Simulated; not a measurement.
Run report: ZnH$_{3}$BrO$_{2}$, molecular dynamics (part 1 of 3)

- system: ZnH$_{3}$BrO$_{2}$
- method: RKS BLYP/def2-mTZVP

It belongs to a series of runs on one base structure; here: dynamics from the highest image of the converged band.

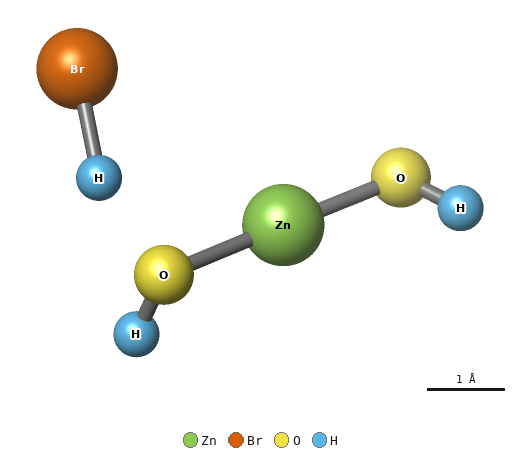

*The input geometry (ball-and-stick view, seen at a tilt). Sticks mark near contacts.*

Bond lengths as drawn: Br–H 1.55 Å, H–O 0.98 Å and O–Zn 1.79 to 1.84 Å.

## Input file
```yaml
crystal:
  periodic: [false, false, false]
  atoms:
    - { symbol: Zn, position_ang: [-0.099321, -0.101555, 0.692198] }
    - { symbol: Br, position_ang: [0.485649, -0.854945, -2.553689] }
    - { symbol: O, position_ang: [-0.453496, -1.46779, 1.799623] }
    - { symbol: H, position_ang: [0.42807, 0.437891, -1.706697] }
    - { symbol: O, position_ang: [0.287664, 1.317101, -0.420687] }
    - { symbol: H, position_ang: [-0.186865, -1.268572, 2.719034] }
    - { symbol: H, position_ang: [-0.461701, 1.937873, -0.52978] }
basis:
  gaussian: { orbitals: def2-mTZVP }
hamiltonian:
  xc: blyp
md:
  timestep: 0.5
  n_steps: 200
  ensemble: nve
  temperature: 300.0
  initial_velocities: maxwell_boltzmann
  seed: 11121
```

Launch command:
```bash
dft run input.yaml --threads 4 --pin off --max-ram 5120MiB --backend cpu --events-out ev --progress --plain --runs-dir out
```

## Log
```
Engine: dft, aarch64-unknown-linux-gnu
Functional definition: BLYP
  parameter beta = 0.0042
  parameter a = 0.04918
  parameter b = 0.132
  parameter c = 0.2533
  parameter d = 0.349
  exchange = b88_x(beta = beta)
  correlation = lyp_c(a = a, b = b, c = c, d = d)
1180 factors; their error is unknown
mean field evaluation 1: about -122595.5618 eV, gradient 1.1e2 eV
mean field evaluation 2: about -122422.9205 eV, gradient 2.9e2 eV
mean field evaluation 4: about -122609.1335 eV, gradient 5.4e1 eV
mean field evaluation 8: about -122614.1991 eV, gradient 5.7e-1 eV
mean field evaluation 16: about -122614.1665 eV, gradient 1.7e-3 eV
mean field -122614.16646840 eV, -4505.9875068466 hartree, gradient 3.9e-5 eV, S^2 0.000000; 0 other end points of the search recorded, 0 dependent functions left out
the calculation of the forces begins
reference -122614.16680582 eV, -4505.9875192465 hartree; 42, 42 occupied and 84, 84 virtual orbitals, 1180 factors
md step     0: t =     0.00 fs  T =   300.0 K  F+E_penalty+E_count = -122614.16646840 eV  E_kin = 0.193890 eV  conserved = -122613.97257840 eV  (31 SCF iters)
these checks for a lower state are left out or cut short: starts, cluster_reference, orbital_swaps, neighbouring_geometries, increment
1180 factors; their error is unknown
mean field -122614.16533688 eV, -4505.9874652639 hartree, gradient 2.0e-5 eV, S^2 0.000000; 0 other end points of the search recorded, 0 dependent functions left out
the calculation of the forces begins
reference -122614.16567408 eV, -4505.9874776559 hartree; 42, 42 occupied and 84, 84 virtual orbitals, 1180 factors
md step     1: t =     0.50 fs  T =   298.3 K  F+E_penalty+E_count = -122614.16533688 eV  E_kin = 0.192770 eV  conserved = -122613.97256710 eV  (33 SCF iters)
[... from here on the SCF iterations and repeated set-up lines of each step are left out, up to the last step ...]
md step     2: t =     1.00 fs  T =   293.0 K  F+E_penalty+E_count = -122614.16193521 eV  E_kin = 0.189394 eV  conserved = -122613.97254147 eV  (32 SCF iters)
md step     3: t =     1.50 fs  T =   284.9 K  F+E_penalty+E_count = -122614.15665436 eV  E_kin = 0.184141 eV  conserved = -122613.97251288 eV  (33 SCF iters)
md step     4: t =     2.00 fs  T =   274.6 K  F+E_penalty+E_count = -122614.14993619 eV  E_kin = 0.177443 eV  conserved = -122613.97249295 eV  (34 SCF iters)
md step     5: t =     2.50 fs  T =   262.4 K  F+E_penalty+E_count = -122614.14209604 eV  E_kin = 0.169608 eV  conserved = -122613.97248765 eV  (33 SCF iters)
md step     6: t =     3.00 fs  T =   248.7 K  F+E_penalty+E_count = -122614.13323160 eV  E_kin = 0.160738 eV  conserved = -122613.97249389 eV  (34 SCF iters)
md step     7: t =     3.50 fs  T =   233.3 K  F+E_penalty+E_count = -122614.12326758 eV  E_kin = 0.150766 eV  conserved = -122613.97250166 eV  (33 SCF iters)
md step     8: t =     4.00 fs  T =   216.0 K  F+E_penalty+E_count = -122614.11210678 eV  E_kin = 0.139607 eV  conserved = -122613.97249966 eV  (34 SCF iters)
md step     9: t =     4.50 fs  T =   197.0 K  F+E_penalty+E_count = -122614.09980134 eV  E_kin = 0.127320 eV  conserved = -122613.97248133 eV  (33 SCF iters)
md step    10: t =     5.00 fs  T =   176.7 K  F+E_penalty+E_count = -122614.08665339 eV  E_kin = 0.114206 eV  conserved = -122613.97244780 eV  (33 SCF iters)
md step    11: t =     5.50 fs  T =   156.0 K  F+E_penalty+E_count = -122614.07319912 eV  E_kin = 0.100793 eV  conserved = -122613.97240654 eV  (34 SCF iters)
md step    12: t =     6.00 fs  T =   135.7 K  F+E_penalty+E_count = -122614.06009185 eV  E_kin = 0.087724 eV  conserved = -122613.97236820 eV  (33 SCF iters)
md step    13: t =     6.50 fs  T =   117.0 K  F+E_penalty+E_count = -122614.04793744 eV  E_kin = 0.075595 eV  conserved = -122613.97234199 eV  (34 SCF iters)
md step    14: t =     7.00 fs  T =   100.3 K  F+E_penalty+E_count = -122614.03714933 eV  E_kin = 0.064817 eV  conserved = -122613.97233246 eV  (34 SCF iters)
md step    15: t =     7.50 fs  T =    85.9 K  F+E_penalty+E_count = -122614.02787423 eV  E_kin = 0.055535 eV  conserved = -122613.97233909 eV  (33 SCF iters)
md step    16: t =     8.00 fs  T =    73.7 K  F+E_penalty+E_count = -122614.02000822 eV  E_kin = 0.047653 eV  conserved = -122613.97235520 eV  (33 SCF iters)
md step    17: t =     8.50 fs  T =    63.3 K  F+E_penalty+E_count = -122614.01330006 eV  E_kin = 0.040929 eV  conserved = -122613.97237128 eV  (34 SCF iters)
md step    18: t =     9.00 fs  T =    54.3 K  F+E_penalty+E_count = -122614.00750090 eV  E_kin = 0.035123 eV  conserved = -122613.97237835 eV  (32 SCF iters)
md step    19: t =     9.50 fs  T =    46.6 K  F+E_penalty+E_count = -122614.00250429 eV  E_kin = 0.030132 eV  conserved = -122613.97237191 eV  (34 SCF iters)
md step    20: t =    10.00 fs  T =    40.3 K  F+E_penalty+E_count = -122613.99841532 eV  E_kin = 0.026061 eV  conserved = -122613.97235426 eV  (34 SCF iters)
md step    21: t =    10.50 fs  T =    35.9 K  F+E_penalty+E_count = -122613.99551123 eV  E_kin = 0.023177 eV  conserved = -122613.97233452 eV  (33 SCF iters)
md step    22: t =    11.00 fs  T =    33.7 K  F+E_penalty+E_count = -122613.99410161 eV  E_kin = 0.021778 eV  conserved = -122613.97232367 eV  (33 SCF iters)
md step    23: t =    11.50 fs  T =    34.1 K  F+E_penalty+E_count = -122613.99435574 eV  E_kin = 0.022026 eV  conserved = -122613.97232938 eV  (34 SCF iters)
md step    24: t =    12.00 fs  T =    36.9 K  F+E_penalty+E_count = -122613.99618684 eV  E_kin = 0.023836 eV  conserved = -122613.97235093 eV  (33 SCF iters)
md step    25: t =    12.50 fs  T =    41.6 K  F+E_penalty+E_count = -122613.99926381 eV  E_kin = 0.026884 eV  conserved = -122613.97237932 eV  (34 SCF iters)
md step    26: t =    13.00 fs  T =    47.6 K  F+E_penalty+E_count = -122614.00314885 eV  E_kin = 0.030747 eV  conserved = -122613.97240209 eV  (34 SCF iters)
md step    27: t =    13.50 fs  T =    54.3 K  F+E_penalty+E_count = -122614.00748964 eV  E_kin = 0.035080 eV  conserved = -122613.97240970 eV  (34 SCF iters)
md step    28: t =    14.00 fs  T =    61.5 K  F+E_penalty+E_count = -122614.01216769 eV  E_kin = 0.039768 eV  conserved = -122613.97240009 eV  (33 SCF iters)
md step    29: t =    14.50 fs  T =    69.6 K  F+E_penalty+E_count = -122614.01733293 eV  E_kin = 0.044954 eV  conserved = -122613.97237892 eV  (33 SCF iters)
md step    30: t =    15.00 fs  T =    78.8 K  F+E_penalty+E_count = -122614.02331613 eV  E_kin = 0.050959 eV  conserved = -122613.97235686 eV  (32 SCF iters)
md step    31: t =    15.50 fs  T =    89.9 K  F+E_penalty+E_count = -122614.03046274 eV  E_kin = 0.058118 eV  conserved = -122613.97234496 eV  (34 SCF iters)
md step    32: t =    16.00 fs  T =   103.1 K  F+E_penalty+E_count = -122614.03895869 eV  E_kin = 0.066608 eV  conserved = -122613.97235061 eV  (34 SCF iters)
md step    33: t =    16.50 fs  T =   118.1 K  F+E_penalty+E_count = -122614.04871281 eV  E_kin = 0.076338 eV  conserved = -122613.97237514 eV  (33 SCF iters)
md step    34: t =    17.00 fs  T =   134.5 K  F+E_penalty+E_count = -122614.05933554 eV  E_kin = 0.086922 eV  conserved = -122613.97241325 eV  (33 SCF iters)
md step    35: t =    17.50 fs  T =   151.3 K  F+E_penalty+E_count = -122614.07022063 eV  E_kin = 0.097766 eV  conserved = -122613.97245501 eV  (34 SCF iters)
md step    36: t =    18.00 fs  T =   167.4 K  F+E_penalty+E_count = -122614.08070182 eV  E_kin = 0.108213 eV  conserved = -122613.97248912 eV  (33 SCF iters)
md step    37: t =    18.50 fs  T =   182.1 K  F+E_penalty+E_count = -122614.09022974 eV  E_kin = 0.117723 eV  conserved = -122613.97250718 eV  (33 SCF iters)
md step    38: t =    19.00 fs  T =   194.9 K  F+E_penalty+E_count = -122614.09850173 eV  E_kin = 0.125994 eV  conserved = -122613.97250767 eV  (31 SCF iters)
md step    39: t =    19.50 fs  T =   205.8 K  F+E_penalty+E_count = -122614.10548697 eV  E_kin = 0.132990 eV  conserved = -122613.97249666 eV  (33 SCF iters)
md step    40: t =    20.00 fs  T =   214.8 K  F+E_penalty+E_count = -122614.11133310 eV  E_kin = 0.138848 eV  conserved = -122613.97248541 eV  (34 SCF iters)
md step    41: t =    20.50 fs  T =   222.4 K  F+E_penalty+E_count = -122614.11619587 eV  E_kin = 0.143711 eV  conserved = -122613.97248447 eV  (34 SCF iters)
md step    42: t =    21.00 fs  T =   228.4 K  F+E_penalty+E_count = -122614.12008068 eV  E_kin = 0.147583 eV  conserved = -122613.97249762 eV  (34 SCF iters)
md step    43: t =    21.50 fs  T =   232.5 K  F+E_penalty+E_count = -122614.12278467 eV  E_kin = 0.150265 eV  conserved = -122613.97251959 eV  (34 SCF iters)
md step    44: t =    22.00 fs  T =   234.3 K  F+E_penalty+E_count = -122614.12397367 eV  E_kin = 0.151434 eV  conserved = -122613.97254002 eV  (34 SCF iters)
md step    45: t =    22.50 fs  T =   233.3 K  F+E_penalty+E_count = -122614.12334739 eV  E_kin = 0.150800 eV  conserved = -122613.97254753 eV  (33 SCF iters)
md step    46: t =    23.00 fs  T =   229.4 K  F+E_penalty+E_count = -122614.12080769 eV  E_kin = 0.148271 eV  conserved = -122613.97253701 eV  (33 SCF iters)
md step    47: t =    23.50 fs  T =   222.8 K  F+E_penalty+E_count = -122614.11653868 eV  E_kin = 0.144028 eV  conserved = -122613.97251077 eV  (33 SCF iters)
md step    48: t =    24.00 fs  T =   214.3 K  F+E_penalty+E_count = -122614.11096904 eV  E_kin = 0.138492 eV  conserved = -122613.97247701 eV  (34 SCF iters)
md step    49: t =    24.50 fs  T =   204.5 K  F+E_penalty+E_count = -122614.10464108 eV  E_kin = 0.132195 eV  conserved = -122613.97244635 eV  (34 SCF iters)
md step    50: t =    25.00 fs  T =   194.4 K  F+E_penalty+E_count = -122614.09804598 eV  E_kin = 0.125619 eV  conserved = -122613.97242693 eV  (35 SCF iters)
md step    51: t =    25.50 fs  T =   184.2 K  F+E_penalty+E_count = -122614.09149369 eV  E_kin = 0.119072 eV  conserved = -122613.97242183 eV  (34 SCF iters)
md step    52: t =    26.00 fs  T =   174.3 K  F+E_penalty+E_count = -122614.08506280 eV  E_kin = 0.112634 eV  conserved = -122613.97242864 eV  (34 SCF iters)
md step    53: t =    26.50 fs  T =   164.3 K  F+E_penalty+E_count = -122614.07864420 eV  E_kin = 0.106205 eV  conserved = -122613.97243903 eV  (34 SCF iters)
md step    54: t =    27.00 fs  T =   154.1 K  F+E_penalty+E_count = -122614.07206652 eV  E_kin = 0.099623 eV  conserved = -122613.97244370 eV  (33 SCF iters)
md step    55: t =    27.50 fs  T =   143.6 K  F+E_penalty+E_count = -122614.06524962 eV  E_kin = 0.092815 eV  conserved = -122613.97243460 eV  (33 SCF iters)
md step    56: t =    28.00 fs  T =   132.9 K  F+E_penalty+E_count = -122614.05832858 eV  E_kin = 0.085919 eV  conserved = -122613.97240969 eV  (34 SCF iters)
md step    57: t =    28.50 fs  T =   122.7 K  F+E_penalty+E_count = -122614.05168407 eV  E_kin = 0.079309 eV  conserved = -122613.97237468 eV  (32 SCF iters)
md step    58: t =    29.00 fs  T =   113.7 K  F+E_penalty+E_count = -122614.04585237 eV  E_kin = 0.073511 eV  conserved = -122613.97234132 eV  (33 SCF iters)
md step    59: t =    29.50 fs  T =   106.8 K  F+E_penalty+E_count = -122614.04134407 eV  E_kin = 0.069022 eV  conserved = -122613.97232220 eV  (33 SCF iters)
md step    60: t =    30.00 fs  T =   102.3 K  F+E_penalty+E_count = -122614.03845342 eV  E_kin = 0.066130 eV  conserved = -122613.97232382 eV  (34 SCF iters)
md step    61: t =    30.50 fs  T =   100.3 K  F+E_penalty+E_count = -122614.03715817 eV  E_kin = 0.064815 eV  conserved = -122613.97234300 eV  (34 SCF iters)
md step    62: t =    31.00 fs  T =   100.3 K  F+E_penalty+E_count = -122614.03716542 eV  E_kin = 0.064796 eV  conserved = -122613.97236934 eV  (34 SCF iters)
md step    63: t =    31.50 fs  T =   101.6 K  F+E_penalty+E_count = -122614.03807546 eV  E_kin = 0.065685 eV  conserved = -122613.97239013 eV  (33 SCF iters)
md step    64: t =    32.00 fs  T =   103.9 K  F+E_penalty+E_count = -122614.03957610 eV  E_kin = 0.067179 eV  conserved = -122613.97239727 eV  (34 SCF iters)
md step    65: t =    32.50 fs  T =   107.0 K  F+E_penalty+E_count = -122614.04156605 eV  E_kin = 0.069175 eV  conserved = -122613.97239105 eV  (34 SCF iters)
md step    66: t =    33.00 fs  T =   111.1 K  F+E_penalty+E_count = -122614.04415280 eV  E_kin = 0.071774 eV  conserved = -122613.97237878 eV  (34 SCF iters)
md step    67: t =    33.50 fs  T =   116.3 K  F+E_penalty+E_count = -122614.04753859 eV  E_kin = 0.075167 eV  conserved = -122613.97237126 eV  (34 SCF iters)
md step    68: t =    34.00 fs  T =   123.0 K  F+E_penalty+E_count = -122614.05185354 eV  E_kin = 0.079476 eV  conserved = -122613.97237794 eV  (33 SCF iters)
md step    69: t =    34.50 fs  T =   130.9 K  F+E_penalty+E_count = -122614.05700938 eV  E_kin = 0.084607 eV  conserved = -122613.97240262 eV  (33 SCF iters)
md step    70: t =    35.00 fs  T =   139.6 K  F+E_penalty+E_count = -122614.06263545 eV  E_kin = 0.090192 eV  conserved = -122613.97244316 eV  (32 SCF iters)
md step    71: t =    35.50 fs  T =   148.0 K  F+E_penalty+E_count = -122614.06811925 eV  E_kin = 0.095629 eV  conserved = -122613.97249029 eV  (33 SCF iters)
md step    72: t =    36.00 fs  T =   155.1 K  F+E_penalty+E_count = -122614.07274998 eV  E_kin = 0.100218 eV  conserved = -122613.97253191 eV  (32 SCF iters)
md step    73: t =    36.50 fs  T =   159.9 K  F+E_penalty+E_count = -122614.07591433 eV  E_kin = 0.103359 eV  conserved = -122613.97255523 eV  (32 SCF iters)
md step    74: t =    37.00 fs  T =   162.0 K  F+E_penalty+E_count = -122614.07728530 eV  E_kin = 0.104731 eV  conserved = -122613.97255407 eV  (32 SCF iters)
md step    75: t =    37.50 fs  T =   161.5 K  F+E_penalty+E_count = -122614.07692065 eV  E_kin = 0.104390 eV  conserved = -122613.97253021 eV  (32 SCF iters)
md step    76: t =    38.00 fs  T =   159.0 K  F+E_penalty+E_count = -122614.07523041 eV  E_kin = 0.102737 eV  conserved = -122613.97249361 eV  (32 SCF iters)
md step    77: t =    38.50 fs  T =   155.3 K  F+E_penalty+E_count = -122614.07282023 eV  E_kin = 0.100363 eV  conserved = -122613.97245748 eV  (32 SCF iters)
md step    78: t =    39.00 fs  T =   151.4 K  F+E_penalty+E_count = -122614.07028576 eV  E_kin = 0.097854 eV  conserved = -122613.97243165 eV  (34 SCF iters)
md step    79: t =    39.50 fs  T =   148.0 K  F+E_penalty+E_count = -122614.06806026 eV  E_kin = 0.095642 eV  conserved = -122613.97241788 eV  (34 SCF iters)
md step    80: t =    40.00 fs  T =   145.4 K  F+E_penalty+E_count = -122614.06638381 eV  E_kin = 0.093973 eV  conserved = -122613.97241093 eV  (34 SCF iters)
md step    81: t =    40.50 fs  T =   143.9 K  F+E_penalty+E_count = -122614.06538195 eV  E_kin = 0.092978 eV  conserved = -122613.97240388 eV  (33 SCF iters)
md step    82: t =    41.00 fs  T =   143.6 K  F+E_penalty+E_count = -122614.06517409 eV  E_kin = 0.092781 eV  conserved = -122613.97239355 eV  (33 SCF iters)
md step    83: t =    41.50 fs  T =   144.7 K  F+E_penalty+E_count = -122614.06592593 eV  E_kin = 0.093543 eV  conserved = -122613.97238291 eV  (33 SCF iters)
md step    84: t =    42.00 fs  T =   147.7 K  F+E_penalty+E_count = -122614.06780764 eV  E_kin = 0.095429 eV  conserved = -122613.97237901 eV  (33 SCF iters)
md step    85: t =    42.50 fs  T =   152.4 K  F+E_penalty+E_count = -122614.07088521 eV  E_kin = 0.098496 eV  conserved = -122613.97238907 eV  (34 SCF iters)
md step    86: t =    43.00 fs  T =   158.7 K  F+E_penalty+E_count = -122614.07500712 eV  E_kin = 0.102591 eV  conserved = -122613.97241637 eV  (33 SCF iters)
md step    87: t =    43.50 fs  T =   166.0 K  F+E_penalty+E_count = -122614.07974905 eV  E_kin = 0.107290 eV  conserved = -122613.97245862 eV  (33 SCF iters)
md step    88: t =    44.00 fs  T =   173.2 K  F+E_penalty+E_count = -122614.08444821 eV  E_kin = 0.111941 eV  conserved = -122613.97250720 eV  (33 SCF iters)
md step    89: t =    44.50 fs  T =   179.1 K  F+E_penalty+E_count = -122614.08833024 eV  E_kin = 0.115779 eV  conserved = -122613.97255079 eV  (33 SCF iters)
md step    90: t =    45.00 fs  T =   182.8 K  F+E_penalty+E_count = -122614.09069197 eV  E_kin = 0.118115 eV  conserved = -122613.97257711 eV  (34 SCF iters)
md step    91: t =    45.50 fs  T =   183.4 K  F+E_penalty+E_count = -122614.09109268 eV  E_kin = 0.118515 eV  conserved = -122613.97257811 eV  (33 SCF iters)
md step    92: t =    46.00 fs  T =   180.9 K  F+E_penalty+E_count = -122614.08948505 eV  E_kin = 0.116932 eV  conserved = -122613.97255266 eV  (33 SCF iters)
md step    93: t =    46.50 fs  T =   176.0 K  F+E_penalty+E_count = -122614.08623287 eV  E_kin = 0.113724 eV  conserved = -122613.97250863 eV  (33 SCF iters)
md step    94: t =    47.00 fs  T =   169.5 K  F+E_penalty+E_count = -122614.08199184 eV  E_kin = 0.109531 eV  conserved = -122613.97246050 eV  (33 SCF iters)
md step    95: t =    47.50 fs  T =   162.6 K  F+E_penalty+E_count = -122614.07748927 eV  E_kin = 0.105066 eV  conserved = -122613.97242310 eV  (33 SCF iters)
md step    96: t =    48.00 fs  T =   156.1 K  F+E_penalty+E_count = -122614.07329481 eV  E_kin = 0.100889 eV  conserved = -122613.97240595 eV  (32 SCF iters)
md step    97: t =    48.50 fs  T =   150.5 K  F+E_penalty+E_count = -122614.06968192 eV  E_kin = 0.097274 eV  conserved = -122613.97240758 eV  (32 SCF iters)
md step    98: t =    49.00 fs  T =   145.8 K  F+E_penalty+E_count = -122614.06664522 eV  E_kin = 0.094227 eV  conserved = -122613.97241837 eV  (34 SCF iters)
md step    99: t =    49.50 fs  T =   141.8 K  F+E_penalty+E_count = -122614.06404550 eV  E_kin = 0.091619 eV  conserved = -122613.97242633 eV  (34 SCF iters)
md step   100: t =    50.00 fs  T =   138.3 K  F+E_penalty+E_count = -122614.06179313 eV  E_kin = 0.089370 eV  conserved = -122613.97242280 eV  (34 SCF iters)
md step   101: t =    50.50 fs  T =   135.5 K  F+E_penalty+E_count = -122614.05997255 eV  E_kin = 0.087565 eV  conserved = -122613.97240756 eV  (33 SCF iters)
md step   102: t =    51.00 fs  T =   133.8 K  F+E_penalty+E_count = -122614.05884733 eV  E_kin = 0.086460 eV  conserved = -122613.97238710 eV  (33 SCF iters)
md step   103: t =    51.50 fs  T =   133.7 K  F+E_penalty+E_count = -122614.05875740 eV  E_kin = 0.086386 eV  conserved = -122613.97237132 eV  (34 SCF iters)
md step   104: t =    52.00 fs  T =   135.5 K  F+E_penalty+E_count = -122614.05996179 eV  E_kin = 0.087592 eV  conserved = -122613.97236943 eV  (33 SCF iters)
md step   105: t =    52.50 fs  T =   139.4 K  F+E_penalty+E_count = -122614.06249439 eV  E_kin = 0.090108 eV  conserved = -122613.97238620 eV  (33 SCF iters)
md step   106: t =    53.00 fs  T =   144.9 K  F+E_penalty+E_count = -122614.06608874 eV  E_kin = 0.093669 eV  conserved = -122613.97242010 eV  (33 SCF iters)
md step   107: t =    53.50 fs  T =   151.2 K  F+E_penalty+E_count = -122614.07020008 eV  E_kin = 0.097736 eV  conserved = -122613.97246406 eV  (33 SCF iters)
```

Run time: the BLYP/def2-mTZVP dynamics run behind this (7 atoms in its input) took 7.4 min of wall time on 4 threads of Arm Neoverse N1, with a peak memory of 0.2 GiB. The host was shared, so the time is rough. The program was a development build.
